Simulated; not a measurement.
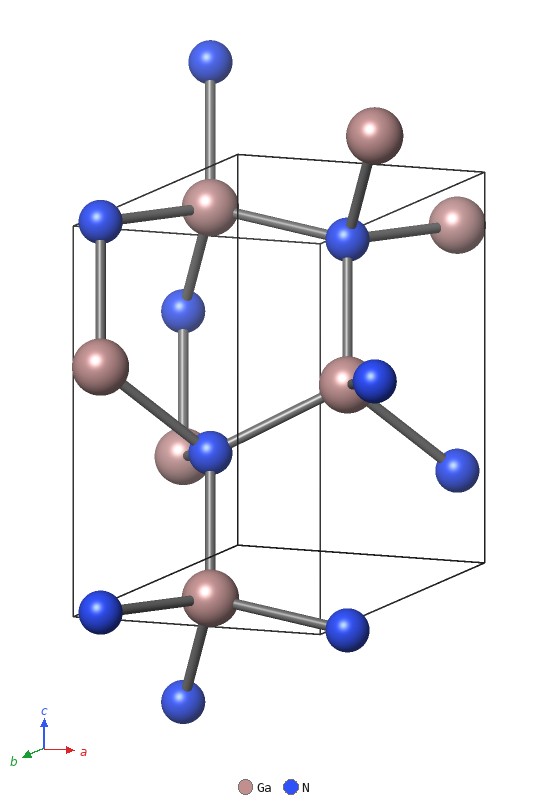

Crystal structure, ball-and-stick style, seen from a general direction. The wireframe shows the conventional unit cell. The first bonded neighbours in the surrounding cells are also shown.

GaN, space group P6_3mc (No. 186), a = 3.12 Å, b = 3.12 Å, c = 5.23 Å, α = 90.00°, β = 90.00°, γ = 120.00°.

Run with an electronic-structure code, DFT, PBE, plane waves, PAW and these settings: a basis cut at 420 eV, a 12×12×6 sampling of the Brillouin zone, Fermi-Dirac smearing of 0.02 eV, no spin polarisation.

Question: Is it conducting or gapped at this level?

Answer: A semiconductor at this level, with a gap of 2.00 eV, direct.

Question: What pressure does the calculation give for this cell?

Answer: The computed pressure is 12.7 GPa (compressed: it would expand). The stress isn't hydrostatic: its largest component is 15.8 GPa.

The starting point was a structure type filled with these elements by a generator (whether the compound takes this form wasn't checked). The cell was then strained or its atoms displaced on purpose. It went into a calculation with the program.

At this level of theory the cell isn't at rest (compressed, at 13 GPa), so its distances can differ from those at equilibrium, the more so the softer the solid.

Time and hardware: the PBE single point behind this (4 atoms in its input) took 3.2 s (wall time) on 2 threads of AMD EPYC 7R13 (Zen 3), with a peak memory of 0.6 GiB. The command was `dft run input.yaml --threads 2 --pin off --max-ram 20275MiB --backend cpu --events-out ev --progress --plain --runs-dir out`. The host was shared, so the time is rough. The program was a development build.
